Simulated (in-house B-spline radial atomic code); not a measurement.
System: the uranium ion U⁹⁺, configuration [Xe] 4f14 5d10 6s2 6p3 (open shells shared over both j by 2j + 1). Computed with an in-house B-spline radial code: Dirac-Coulomb RPBE, spherical fractional occupations, Fermi nucleus, basis-set limit.

```
Z = 92
electrons = 83.0
configuration = [Xe] 4f14 5d10 6s2 6p3
hamiltonian = dirac
method = rpbe,pbe
spin_polarised = False
nucleus = fermi
rms_radius = 5.8571
mass_number = 238
atomic_mass = 238.050786936
speed_of_light = 137.035999084
```

Wanted: the large and small radial components of the 6s1/2 spinor.

The spinor has κ = −1: the large component has l = 0 and 5 radial nodes (r = 0.0154, 0.0634, 0.163, 0.358 and 0.773 bohr), the small one has l = 1. The small component carries 0.037 % of the norm; ⟨r⟩ = 1.35 bohr and the eigenvalue is −158.2 eV.

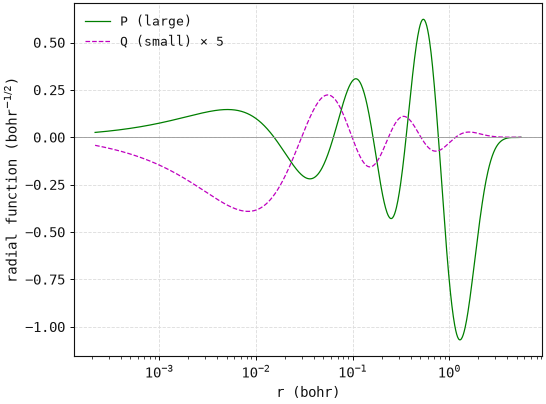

The run behind this took 3.4 s (wall time) on one thread (processor not recorded).
